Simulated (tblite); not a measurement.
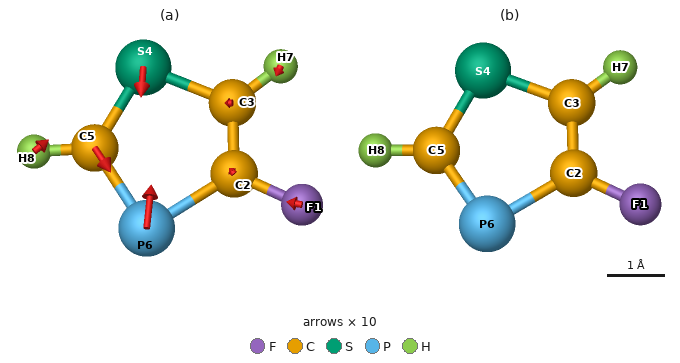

The structure of C3H2FPS before (left) and after (right) a relaxation, at one scale. The red arrows give the displacements, 10 times their true length.

Style: ball-and-stick. Shown at a tilt.

The calculation used GFN2-xTB geometry optimisation, gas phase (tblite). 

Q: Describe what moved and what it gained.

A: The largest move after the best rigid fit is that of P6, 0.084 Å. By element the largest moves are P 0.084 Å, S 0.060 Å, C 0.056 Å, H 0.035 Å, F 0.029 Å. Among the contacts that change: C5–P6 1.826 → 1.703 Å, C2–P6 1.831 → 1.778 Å, C3–S4 1.744 → 1.709 Å, F1–C2 1.361 → 1.345 Å. Among the angles between lasting bonds that change: P6–C5–H8 118.9° → 124.2°, S4–C5–H8 120.7° → 116.2°, C2–P6–C5 87.6° → 91.0°. Over 11 geometry steps the energy falls by 30.9 kJ/mol.

Timing: the GFN2-xTB geometry optimisation behind this (8 atoms in its input) took 0.05 s of wall time on one thread of Arm Neoverse V2, with a peak memory of 0.18 GiB. The host was shared, so the time is rough.
